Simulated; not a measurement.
# A two-dimensional sheet of BP of the honeycomb type: a line through an energy map

How does the energy of a two-dimensional sheet of BP of the honeycomb type (2 atoms in the cell) vary with lattice constant a of the sheet (both vectors scaled alike), at buckling: height of B1 above P2 = 0.000 Å?

Program: an electronic-structure code. Level of theory: DFT LDA, scalar-relativistic, plane waves, PAW. These are calculated values, not measurements.

28 further runs of the same task are left out: 28 set aside as unsound or not needed.

## Step 1: Starting point

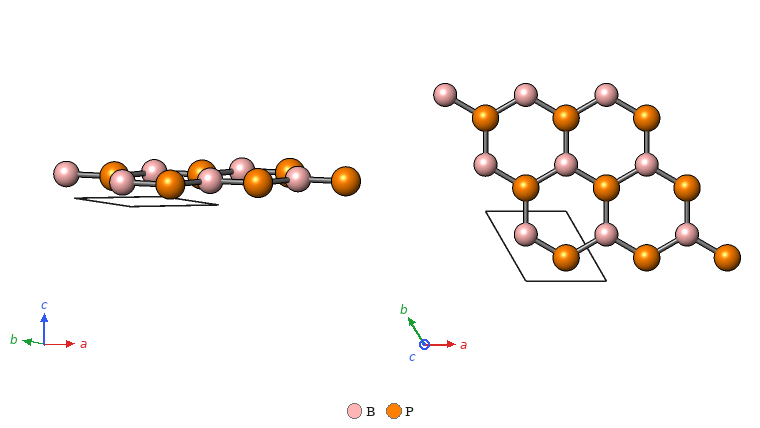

The starting structure, seen from the side (left, normal up) and from above (right) (boron pink, phosphorus orange; 3×3 surface cells (two deep in side views), with atoms on the cell's edges repeated; the outline under the slab is one cell, and the vacuum is left out).

As a file:

```cif
data_structure
_symmetry_space_group_name_H-M 'P 1'
_symmetry_Int_Tables_number 1
_cell_length_a 2.9410
_cell_length_b 2.9410
_cell_length_c 28.0000
_cell_angle_alpha 90.000
_cell_angle_beta 90.000
_cell_angle_gamma 120.000
_cell_volume 209.74
loop_
_atom_site_label
_atom_site_type_symbol
_atom_site_fract_x
_atom_site_fract_y
_atom_site_fract_z
_atom_site_occupancy
B1 B 0.33333 0.66667 0.50000 1
P1 P 0.66667 0.33333 0.50000 1
```

This is the geometry of the first run shown, built on a cell relaxed beforehand with the same method.

## Step 2: The scan

Atoms count from 1 in the order of the input.

The lattice constant and the buckling of a sheet are varied, nothing relaxed.

- lattice constant a of the sheet (both vectors scaled alike): 8 values from 2.941 to 3.370 Å
- buckling: height of B1 above P2: 8 values from 0.000 to 1.000 Å

Nothing else is relaxed. Points are written as (first, second).

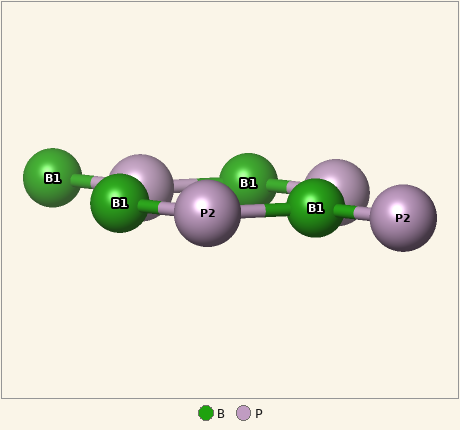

The geometry at (2.941 Å, 0.000 Å).

## Step 3: Point (2.941 Å, 0.000 Å)

The sheet is isolated along c: the input cuts the Coulomb interaction between periodic copies.

The input, input.yaml:

```yaml
crystal:
  lattice:
    - [2.941, 0.0, 0.0]
    - [-1.4705, 2.5469807125, 0.0]
    - [0.0, 0.0, 28.0]
  atoms:
    - { symbol: B, position: [0.3333333333, 0.6666666667, 0.5] }
    - { symbol: P, position: [0.6666666667, 0.3333333333, 0.5] }
  periodic: [true, true, false]
basis:
  ecutwfc: 420
kpoints:
  mp_grid: { grid: [12, 12, 1] }
hamiltonian:
  xc: lda
scf:
  occupations: { method: gaussian, width: 0.02 }
output:
  forces: true
  stress: true
  eigenvalues: true
```

Launch:

```sh
> dft run input.yaml --threads 1 --pin off --max-ram 3072MiB --backend cpu --events-out ev --progress --plain --runs-dir out
```

Log:

```text
Warning: RAYON_NUM_THREADS=1 ignored (pool sized by the plan → 1); use --threads N
Engine: dft, x86_64-unknown-linux-gnu
Pseudopotentials: kind: paw
Pseudopotential: B, paw, valence charge 3, recommended cutoff 420 eV (normal), B.paw
Pseudopotential: P, paw, valence charge 5, recommended cutoff 420 eV (normal), P.paw
Functional definition: SPW92
  exchange = slater_x
  correlation = pw_c
Crystal: 2 atoms, lattice volume = 209.739 Å³
Basis set: ecut = 420 eV, 4029 PW (Γ)
Bands: 8, of which v1, the nominal top of the filled ones, is band 4 counted from 1 (3 counted from 0)
Symmetry: 12 space group operations
Space group: P-6m2 (ITA 187), of the structure as read, at distance tolerance 5.9e-5 Å
k-points: 19 of 144 (time reversal used)
Non-local potential: B, projectors of the file, l = 0: 2, l = 1: 2, l = 2: 1
Non-local potential: P, projectors of the file, l = 0: 2, l = 1: 2, l = 2: 2
PAW form: soft (Blöchl's): semilocal exchange-correlation on the pseudo side does not see the compensation charge
PAW frozen core: B, regenerated for the run's functional, and the local potential with it (the file was generated under x = pbe(κ = 0.804, μ = 0.2195149727645171), c = pbe(β = 0.06672455060314922))
PAW frozen core: P, regenerated for the run's functional, and the local potential with it (the file was generated under x = pbe(κ = 0.804, μ = 0.2195149727645171), c = pbe(β = 0.06672455060314922))
PAW one-centre angular grid: B, 110 points (default); XC on 64 Gauss nodes
PAW one-centre angular grid: P, 110 points (default); XC on 64 Gauss nodes
Initial density: superposition of atomic densities (neutral atoms: chi_scale 0, normalization atom), corrected by the library's trained network
Initial wavefunctions: pseudopotential atomic-orbital guess
Functional: x = slater, c = lda
SCF iter   1: F=—  HF=-874.855335 eV  |F-HF|=—  |Δ(HF+E_count)|=         —  Δρ=2.18e-3  dr2=9.44e-3  ethr=1.77e-3  ⟨swp⟩=12.1  Hψ=2163  notcnv=0
preconditioner: auto → none  [insulator: Δε(μ)=0.417 eV  Ē_g=12.123 eV  σ=0.020 eV  W_gap=1.00  n_scr=14 (ndim 8)  ℏωp=7.3 eV  f_vac=0.818  D(μ)=0.00/eV (n_scr^D=0)  ε∞_Penn≈1.4]
SCF iter   2: F=—  HF=-874.852582 eV  |F-HF|=—  |Δ(HF+E_count)|=   2.75e-3  Δρ=8.76e-4  dr2=1.04e-3  ethr=1.18e-4  ⟨swp⟩=4.0  Hψ=550  notcnv=0
SCF iter   3: F=—  HF=-874.852821 eV  |F-HF|=—  |Δ(HF+E_count)|=   2.39e-4  Δρ=2.15e-4  dr2=6.24e-5  ethr=1.29e-5  ⟨swp⟩=3.8  Hψ=359  notcnv=0
SCF iter   4: F=—  HF=-874.852880 eV  |F-HF|=—  |Δ(HF+E_count)|=   5.87e-5  Δρ=5.61e-5  dr2=6.09e-6  ethr=7.80e-7  ⟨swp⟩=3.5  Hψ=363  notcnv=0
SCF iter   5: F=—  HF=-874.852883 eV  |F-HF|=—  |Δ(HF+E_count)|=   2.95e-6  Δρ=8.28e-6  dr2=1.31e-7  ethr=7.61e-8  ⟨swp⟩=3.2  Hψ=344  notcnv=0
SCF iter   6: F=-874.852883 eV  HF=-874.852883 eV  |F-HF|=6.36e-9  |Δ(HF+E_count)|=   1.41e-7  Δρ=2.10e-6  dr2=1.22e-8  ethr=1.25e-9  ⟨swp⟩=12.3  Hψ=1142  notcnv=0
SCF 1 converged in 6 iterations: F = -874.852883 eV  dr2 = 1.22e-8
SCF converged after 6 iterations
Free energy (F): -874.852883 eV
Harris-Foulkes:  -874.852883 eV  (|F-HF|=6.36e-9)
Internal energy: -874.852883 eV  (E = F + TS)
E sigma→0 (E₀):  -874.852883 eV
Fermi energy:    -4.547079 eV
--- Per-component energies (eV) ---
  E_band       = -91.815955
  E_kinetic    = 131.201238
  E_local      = -5018.466184  (includes V_loc(G=0)·N_el)
  E_nonlocal   = 50.876473
  E_hartree    = 2429.876872
  E_xc         = -96.260205
  E_vxc        = -102.773066  (∫ρ·V_xc dr)
  E_paw        = -613.847076  (= ΣΔE_a)
  E_vpaw       = -12.410061  (= ΣTr[D̂ρ^β])
  E_aug_tail   = -0.000002  (compensation charges beyond the density's cutoff)
  E_ewald      = 2241.602815
  E_core_change = 0.163186  (= ΣΔE_core)
  E_smearing   = -0.000000  (= −TS)
  E_closure    = 0.000000  (closes the sum)
  Σ components = -874.852883   (vs F -874.852883, Δ=0.00e0)
--- Forces (eV/Å), atoms counted from 1 ---
  atom   1  B      0.00000000     0.00000000     0.00000000
  atom   2  P      0.00000000     0.00000000     0.00000000
  max |Σ_I F_I| component: 1.04e-15 eV/Å
--- 2D stress c σ (N/m, compression-positive) ---
       21.462080      -0.000000       0.000000
        0.000000      21.462080       0.000000
        0.000000       0.000000       0.000000
  P = ½ c Tr σ = 21.4621 N/m
--- Band table (eV; the first three rows and the last of 19) ---
  k-point 0: bands = ["-19.9389", "-10.2699", "-6.3385", "-6.3385", "-1.7072 (-1.7072°)", "-0.2694 (-0.2736°)", "0.2630", "0.4822"]
  k-point 1: bands = ["-19.8117", "-10.1288", "-6.8886", "-6.5979", "-1.5623 (-1.5623°)", "-0.1115 (-0.1156°)", "0.3702", "0.4759"]
  k-point 2: bands = ["-19.4324", "-9.7079", "-8.2547", "-7.1867", "-1.1396 (-1.1396°)", "0.0476 (0.0475°)", "0.3598", "0.9139"]
  k-point 18: bands = ["-15.4697", "-13.1827", "-12.4154", "-4.7765", "-4.3177", "1.1405", "3.2515", "4.2609"]
  ° read free of the cell's end (the report's vacuum.weakly_bound_levels)
```

Run time: 3.8 s. Hardware: 1 thread of Intel Xeon Platinum 8375C at 2.90GHz (Ice Lake), shared host; peak memory 0.43 GiB.

From the log: gap on the mesh 0.46 eV (a mesh can miss band crossings, so it may be none).

## Step 4: Point (3.002 Å, 0.000 Å)

Edit input.yaml of step 3 so:

```diff
@@ -2,4 +2,4 @@
   lattice:
-    - [2.941, 0.0, 0.0]
-    - [-1.4705, 2.5469807125, 0.0]
+    - [3.002, 0.0, 0.0]
+    - [-1.501, 2.5998082621, 0.0]
     - [0.0, 0.0, 28.0]
```

Launch:

```sh
> dft run input.yaml --threads 1 --pin off --max-ram 3072MiB --backend cpu --events-out ev --progress --plain --runs-dir out
```

Log:

```text
Warning: RAYON_NUM_THREADS=1 ignored (pool sized by the plan → 1); use --threads N
[... 7 set-up lines as earlier in the session ...]
Crystal: 2 atoms, lattice volume = 218.529 Å³
Basis set: ecut = 420 eV, 4149 PW (Γ)
Bands: 8, of which v1, the nominal top of the filled ones, is band 4 counted from 1 (3 counted from 0)
[... 1 set-up line as earlier in the session ...]
Space group: P-6m2 (ITA 187), of the structure as read, at distance tolerance 6.0e-5 Å
k-points: 19 of 144 (time reversal used)
[... 10 set-up lines as earlier in the session ...]
SCF iter   1: F=—  HF=-875.203206 eV  |F-HF|=—  |Δ(HF+E_count)|=         —  Δρ=1.85e-3  dr2=6.07e-3  ethr=1.77e-3  ⟨swp⟩=11.6  Hψ=2165  notcnv=0
preconditioner: auto → none  [insulator: Δε(μ)=0.536 eV  Ē_g=11.907 eV  σ=0.020 eV  W_gap=1.00  n_scr=14 (ndim 8)  ℏωp=7.1 eV  f_vac=0.815  D(μ)=0.00/eV (n_scr^D=0)  ε∞_Penn≈1.4]
SCF iter   2: F=—  HF=-875.202010 eV  |F-HF|=—  |Δ(HF+E_count)|=   1.20e-3  Δρ=8.02e-4  dr2=8.62e-4  ethr=7.59e-5  ⟨swp⟩=4.3  Hψ=545  notcnv=0
SCF iter   3: F=—  HF=-875.202378 eV  |F-HF|=—  |Δ(HF+E_count)|=   3.68e-4  Δρ=1.29e-4  dr2=2.68e-5  ethr=1.08e-5  ⟨swp⟩=4.4  Hψ=380  notcnv=0
SCF iter   4: F=—  HF=-875.202425 eV  |F-HF|=—  |Δ(HF+E_count)|=   4.75e-5  Δρ=2.70e-5  dr2=2.36e-6  ethr=3.35e-7  ⟨swp⟩=3.5  Hψ=389  notcnv=0
SCF iter   5: F=—  HF=-875.202425 eV  |F-HF|=—  |Δ(HF+E_count)|=   3.39e-7  Δρ=6.50e-6  dr2=1.13e-7  ethr=2.94e-8  ⟨swp⟩=2.9  Hψ=263  notcnv=0
SCF iter   6: F=-875.202425 eV  HF=-875.202425 eV  |F-HF|=1.03e-8  |Δ(HF+E_count)|=   1.40e-8  Δρ=2.56e-6  dr2=1.84e-8  ethr=1.25e-9  ⟨swp⟩=12.6  Hψ=1190  notcnv=0
SCF 1 converged in 6 iterations: F = -875.202425 eV  dr2 = 1.84e-8
SCF converged after 6 iterations
Free energy (F): -875.202425 eV
Harris-Foulkes:  -875.202425 eV  (|F-HF|=1.03e-8)
Internal energy: -875.202425 eV  (E = F + TS)
E sigma→0 (E₀):  -875.202425 eV
Fermi energy:    -4.639971 eV
--- Per-component energies (eV) ---
  E_band       = -91.633584
  E_kinetic    = 128.056579
  E_local      = -4817.586265  (includes V_loc(G=0)·N_el)
  E_nonlocal   = 50.021819
  E_hartree    = 2330.799920
  E_xc         = -95.283889
  E_vxc        = -101.544268  (∫ρ·V_xc dr)
  E_paw        = -613.568174  (= ΣΔE_a)
  E_vpaw       = -12.182702  (= ΣTr[D̂ρ^β])
  E_aug_tail   = -0.000002  (compensation charges beyond the density's cutoff)
  E_ewald      = 2142.194402
  E_core_change = 0.163186  (= ΣΔE_core)
  E_smearing   = -0.000000  (= −TS)
  E_closure    = 0.000000  (closes the sum)
  Σ components = -875.202425   (vs F -875.202425, Δ=0.00e0)
--- Forces (eV/Å), atoms counted from 1 ---
  atom   1  B      0.00000000     0.00000000    -0.00000000
  atom   2  P      0.00000000     0.00000000    -0.00000000
  max |Σ_I F_I| component: 5.92e-16 eV/Å
--- 2D stress c σ (N/m, compression-positive) ---
       14.445387       0.000000       0.000000
        0.000000      14.445387       0.000000
        0.000000       0.000000       0.000000
  P = ½ c Tr σ = 14.4454 N/m
--- Band table (eV; the first three rows and the last of 19) ---
  k-point 0: bands = ["-19.7101", "-10.0842", "-6.5182", "-6.5182", "-1.6725 (-1.6725°)", "-0.2665", "0.2558", "0.2558"]
  k-point 1: bands = ["-19.5883", "-9.9495", "-7.0611", "-6.7645", "-1.5335 (-1.5335°)", "-0.1151 (-0.1192°)", "0.0764", "0.4283"]
  k-point 2: bands = ["-19.2252", "-9.5479", "-8.3966", "-7.3255", "-1.1359 (-1.1359°)", "-0.2806 (-0.2806°)", "0.3364", "0.8889"]
  k-point 18: bands = ["-15.5117", "-13.1937", "-12.2328", "-4.9240", "-4.3560", "1.0744", "2.9481", "3.9201"]
  ° read free of the cell's end (the report's vacuum.weakly_bound_levels)
```

Wall time 3.6 s (1 thread of Intel Xeon Platinum 8375C at 2.90GHz (Ice Lake), shared host); peak memory 0.41 GiB.

Read from this run: gap on the mesh 0.57 eV (a mesh can miss band crossings, so it may be none).

## Step 5: The run at (3.063 Å, 0.000 Å)

Edit input.yaml of step 4 so:

```diff
@@ -2,4 +2,4 @@
   lattice:
-    - [3.002, 0.0, 0.0]
-    - [-1.501, 2.5998082621, 0.0]
+    - [3.063, 0.0, 0.0]
+    - [-1.5315, 2.6526358118, 0.0]
     - [0.0, 0.0, 28.0]
```

Launch:

```sh
> dft run input.yaml --threads 1 --pin off --max-ram 3072MiB --backend cpu --events-out ev --progress --plain --runs-dir out
```

Log:

```text
[... 31 lines left out ...]
SCF 1 converged in 6 iterations: F = -875.430620 eV  dr2 = 1.21e-8
SCF converged after 6 iterations
Free energy (F): -875.430620 eV
Harris-Foulkes:  -875.430620 eV  (|F-HF|=6.25e-10)
Internal energy: -875.430620 eV  (E = F + TS)
E sigma→0 (E₀):  -875.430620 eV
Fermi energy:    -4.724310 eV
--- Per-component energies (eV) ---
  E_band       = -91.396140
  E_kinetic    = 125.128266
  E_local      = -4628.898421  (includes V_loc(G=0)·N_el)
  E_nonlocal   = 49.268679
  E_hartree    = 2237.726896
  E_xc         = -94.352263
  E_vxc        = -100.369492  (∫ρ·V_xc dr)
  E_paw        = -613.314924  (= ΣΔE_a)
  E_vpaw       = -11.975262  (= ΣTr[D̂ρ^β])
  E_aug_tail   = -0.000002  (compensation charges beyond the density's cutoff)
  E_ewald      = 2048.847964
  E_core_change = 0.163186  (= ΣΔE_core)
  E_smearing   = -0.000000  (= −TS)
  E_closure    = 0.000000  (closes the sum)
  Σ components = -875.430620   (vs F -875.430620, Δ=0.00e0)
--- Forces (eV/Å), atoms counted from 1 ---
  atom   1  B      0.00000000    -0.00000000     0.00000000
  atom   2  P      0.00000000    -0.00000000     0.00000000
  max |Σ_I F_I| component: 3.70e-16 eV/Å
--- 2D stress c σ (N/m, compression-positive) ---
        8.571797       0.000000       0.000000
       -0.000000       8.571797       0.000000
        0.000000       0.000000       0.000000
  P = ½ c Tr σ = 8.5718 N/m
--- Band table (eV; the first three rows and the last of 19) ---
  k-point 0: bands = ["-19.4848", "-9.9061", "-6.6787", "-6.6787", "-1.6385 (-1.6385°)", "-0.2623", "-0.0607", "-0.0607"]
  k-point 1: bands = ["-19.3681", "-9.7776", "-7.2152", "-6.9121", "-1.5053 (-1.5053°)", "-0.2335 (-0.2336°)", "-0.1172", "0.4187"]
  k-point 2: bands = ["-19.0206", "-9.3944", "-8.5221", "-7.4459", "-1.1409 (-1.1409°)", "-0.5800 (-0.5800°)", "0.3155", "0.8683"]
  k-point 18: bands = ["-15.5398", "-13.1893", "-12.0537", "-5.0553", "-4.3933", "1.0144", "2.6451", "3.6070"]
  ° read free of the cell's end (the report's vacuum.weakly_bound_levels)
```

It took 4.7 s on 1 thread of Intel Xeon Platinum 8375C at 2.90GHz (Ice Lake), shared host; peak memory 0.41 GiB.

This gives gap on the mesh 0.66 eV (a mesh can miss band crossings, so it may be none).

## Step 6: Point (3.125 Å, 0.000 Å)

Edit input.yaml of step 5 so:

```diff
@@ -2,4 +2,4 @@
   lattice:
-    - [3.063, 0.0, 0.0]
-    - [-1.5315, 2.6526358118, 0.0]
+    - [3.125, 0.0, 0.0]
+    - [-1.5625, 2.7063293868, 0.0]
     - [0.0, 0.0, 28.0]
@@ -21 +21,5 @@
   eigenvalues: true
+  write_density: true
+  write_potential: true
+  elf: true
+  volumetric_format: npy
```

Launch:

```sh
> dft run input.yaml --threads 1 --pin off --max-ram 3072MiB --backend cpu --events-out ev --progress --plain --runs-dir out
```

Log:

```text
Warning: RAYON_NUM_THREADS=1 ignored (pool sized by the plan → 1); use --threads N
[... 7 set-up lines as earlier in the session ...]
Crystal: 2 atoms, lattice volume = 236.804 Å³
Basis set: ecut = 420 eV, 4593 PW (Γ)
Bands: 8, of which v1, the nominal top of the filled ones, is band 4 counted from 1 (3 counted from 0)
[... 1 set-up line as earlier in the session ...]
Space group: P-6m2 (ITA 187), of the structure as read, at distance tolerance 6.2e-5 Å
k-points: 19 of 144 (time reversal used)
[... 10 set-up lines as earlier in the session ...]
SCF iter   1: F=—  HF=-875.553962 eV  |F-HF|=—  |Δ(HF+E_count)|=         —  Δρ=1.55e-3  dr2=3.45e-3  ethr=1.77e-3  ⟨swp⟩=11.6  Hψ=2123  notcnv=0
preconditioner: auto → none  [insulator: Δε(μ)=0.723 eV  Ē_g=11.460 eV  σ=0.020 eV  W_gap=1.00  n_scr=12 (ndim 8)  ℏωp=6.8 eV  f_vac=0.813  D(μ)=0.00/eV (n_scr^D=0)  ε∞_Penn≈1.4]
SCF iter   2: F=—  HF=-875.554539 eV  |F-HF|=—  |Δ(HF+E_count)|=   5.77e-4  Δρ=7.18e-4  dr2=6.91e-4  ethr=4.31e-5  ⟨swp⟩=4.5  Hψ=578  notcnv=0
SCF iter   3: F=—  HF=-875.555127 eV  |F-HF|=—  |Δ(HF+E_count)|=   5.87e-4  Δρ=1.01e-4  dr2=3.53e-5  ethr=8.64e-6  ⟨swp⟩=4.8  Hψ=386  notcnv=0
SCF iter   4: F=—  HF=-875.555137 eV  |F-HF|=—  |Δ(HF+E_count)|=   1.07e-5  Δρ=1.11e-4  dr2=4.10e-5  ethr=4.41e-7  ⟨swp⟩=3.2  Hψ=369  notcnv=0
SCF iter   5: F=—  HF=-875.555126 eV  |F-HF|=—  |Δ(HF+E_count)|=   1.16e-5  Δρ=1.37e-5  dr2=6.94e-7  ethr=4.41e-7  ⟨swp⟩=2.7  Hψ=276  notcnv=0
SCF iter   6: F=-875.555125 eV  HF=-875.555125 eV  |F-HF|=1.30e-8  |Δ(HF+E_count)|=   2.80e-7  Δρ=1.20e-6  dr2=2.93e-9  ethr=1.25e-9  ⟨swp⟩=18.9  Hψ=1676  notcnv=0
SCF 1 converged in 6 iterations: F = -875.555125 eV  dr2 = 2.93e-9
WARN: The output density's exchange-correlation potential varies sharply where the density is thin. Do not read a vacuum level from v_tot or v_xc, or from such a field of the output density. On a cell that repeats whose density bears no net charge and no dipole along the vacuum's axis use v_es (v_loc + v_h of the components); under efield.dipole_correction with no amplitude use v_es + v_field, which holds any external_charges[].barrier, or the levels of the report's work_function block, which leave it out; under a non-zero efield.amplitude the vacuum is tilted and has no level; on a cell that repeats and bears such a dipole with no correction it is tilted too, and efield.dipole_correction with no amplitude gives each side of its ramp a level where efield: is served; in a cell that repeats whose density bears a net charge (total_charge, or a fill off its count) it is curved and has none; of a slab under crystal.periodic whose density bears no net charge use v_es, which has a level on each side, short of where the two are joined; of another it falls or rises all the way out and has none; of a slab beside external_charges read slab_vacuum_level instead, which it has where they leave it neutral. The grid or the basis barely resolves most such structure, and the values can differ between equally converged runs; as a rule a tighter scf.convergence.dr2_threshold does not remove it. Where the density itself ripples (under the LDA too) a higher basis.ecutwfc lessens it. The files hold the spikes' plane waves up to the density's cutoff. Files: v_tot_of_output_density and the like, and their columns of v_z.tsv (output.write_potential); v_xc_of_output_density and the like, and their columns of v_comp_z.tsv (output.write_potential_components). Measured: with its Gaussian average of σ = 0.25 Å subtracted twice, the exchange-correlation potential is over 0.1 eV at 14 of the grid points where the equally averaged density (valence and model cores) is under 1e-3 e/Å³, and 0.129 eV at the most among them, at an averaged density of 2.8e-6 e/Å³. The input density's (outcome.potential() and, of a run that writes arrays, v_tot and v_xc) is over 0.1 eV, so measured, at 14 points of its own thin density, 0.125 eV at the most. See output.write_potential in the manual, Limitations
SCF converged after 6 iterations
Free energy (F): -875.555125 eV
Harris-Foulkes:  -875.555125 eV  (|F-HF|=1.30e-8)
Internal energy: -875.555125 eV  (E = F + TS)
E sigma→0 (E₀):  -875.555125 eV
Fermi energy:    -4.801635 eV
--- Per-component energies (eV) ---
  E_band       = -91.101031
  E_kinetic    = 122.356899
  E_local      = -4448.629581  (includes V_loc(G=0)·N_el)
  E_nonlocal   = 48.598730
  E_hartree    = 2148.793224
  E_xc         = -93.448939
  E_vxc        = -99.228254  (∫ρ·V_xc dr)
  E_paw        = -613.081660  (= ΣΔE_a)
  E_vpaw       = -11.783332  (= ΣTr[D̂ρ^β])
  E_aug_tail   = -0.000001  (compensation charges beyond the density's cutoff)
  E_ewald      = 1959.693017
  E_core_change = 0.163186  (= ΣΔE_core)
  E_smearing   = -0.000000  (= −TS)
  E_closure    = 0.000000  (closes the sum)
  Σ components = -875.555125   (vs F -875.555125, Δ=0.00e0)
--- Forces (eV/Å), atoms counted from 1 ---
  atom   1  B      0.00000000    -0.00000000     0.00000000
  atom   2  P     -0.00000000    -0.00000000     0.00000000
  max |Σ_I F_I| component: 5.18e-16 eV/Å
--- 2D stress c σ (N/m, compression-positive) ---
        3.607309       0.000000       0.000000
        0.000000       3.607309       0.000000
        0.000000       0.000000       0.000000
  P = ½ c Tr σ = 3.6073 N/m
--- Band table (eV; the first three rows and the last of 19) ---
  k-point 0: bands = ["-19.2591", "-9.7322", "-6.8223", "-6.8223", "-1.6049 (-1.6049°)", "-0.3532", "-0.3532", "-0.2581"]
  k-point 1: bands = ["-19.1475", "-9.6096", "-7.3538", "-7.0431", "-1.4778 (-1.4778°)", "-0.5285 (-0.5285°)", "-0.1189", "0.1037"]
  k-point 2: bands = ["-18.8153", "-9.2441", "-8.6338", "-7.5501", "-1.1796 (-1.1796°)", "-0.8326 (-0.8326°)", "0.2956", "0.8485"]
  k-point 18: bands = ["-15.5555", "-13.1707", "-11.8747", "-5.1735", "-4.4297", "0.9595", "2.3347", "3.3155"]
  ° read free of the cell's end (the report's vacuum.weakly_bound_levels)
```

Wall time 5.7 s (1 thread of Intel Xeon Platinum 8375C at 2.90GHz (Ice Lake), shared host); peak memory 0.42 GiB.

From the log: gap on the mesh 0.74 eV; ionisation potential 5.17 eV; electron affinity 4.43 eV.

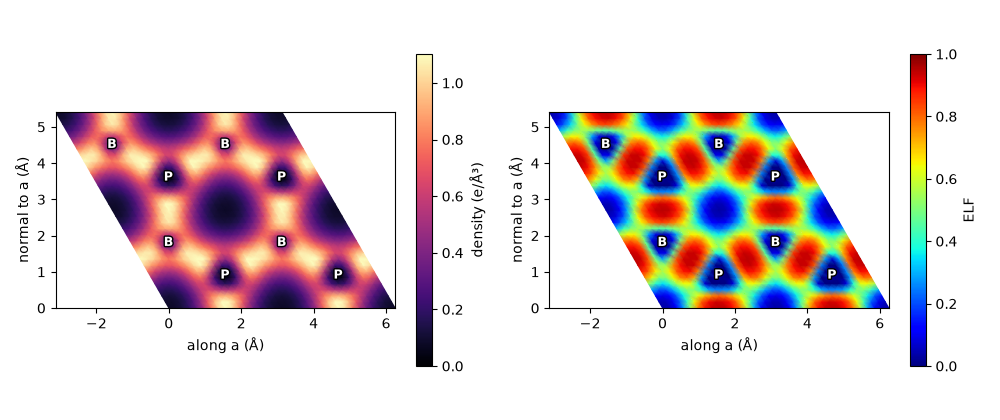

Density (left) and ELF (right) in a lattice plane of the grid's cell (edges 3.12 and 3.12 Å, at 0.500 of the third edge), which holds B and P. Only atoms in the plane are labelled. Both are smooth fields of the valence electrons: close to the nuclei they are not physical.

The highest ELF values outside the cores: 0.95 on the P–B line, 0.9 Å from P.

(Continued in part 2 of 2.)
